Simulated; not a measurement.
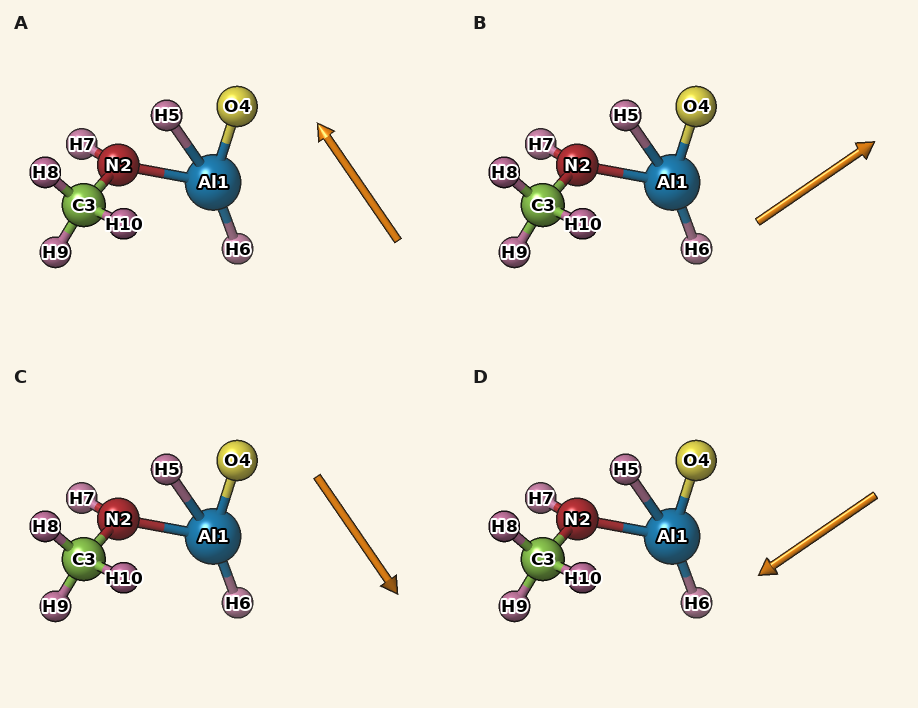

The same molecule four times, each with an arrow. Geometry: start. Method: RKS PBE0-D4/def2-SVP.

Which arrow points along the dipole moment, from the negative to the positive end?

Answer. D. The dipole moment is 4.39 D; it points from the side of O4 to the side of H9 (the outermost atoms at the two ends).

Timing: the PBE0-D4/def2-SVP run behind this (10 atoms in its input) needed 42 s on 4 threads of Arm Neoverse V1. The host was shared, so the time is rough. The program was a development build.
